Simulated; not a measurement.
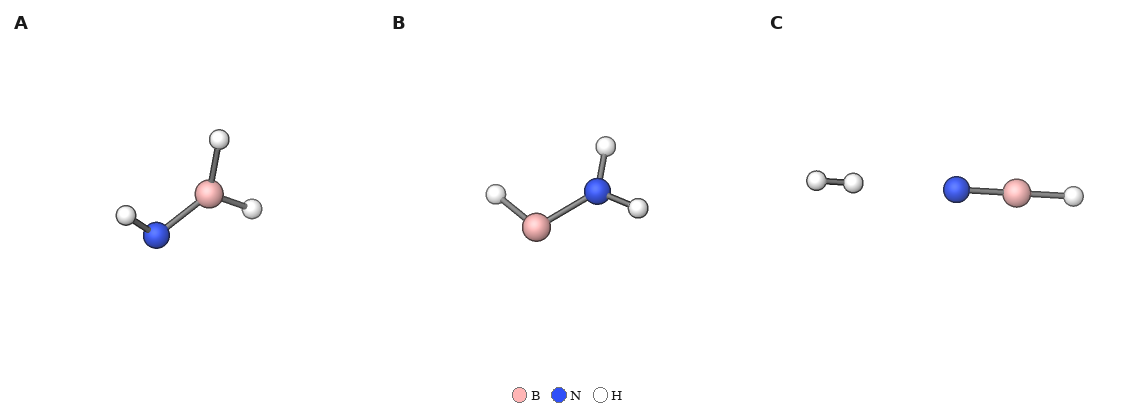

3 stationary structures of one formula. Charge −1, singlet. Geometries: PBE0-D4/def2-TZVPD. Electronic energies: RHF-CCSD(T) (frozen core)/def2-TZVPPD, without zero-point energy. No frequency run is at hand to confirm each as a minimum.

Which is lowest in energy, and by how much?

A is lowest (Cs); C lies 28.1 kcal/mol above it (C∞v), B lies 42.3 kcal/mol above it (Cs).

Timing: 3 timed runs behind this (CCSD(T)/def2-TZVPPD; inputs of 5 atoms) needed 4.4 to 4.9 s of wall time each, on 2 threads of AMD EPYC 7R13. The hosts were shared with other jobs. The program was a development build.
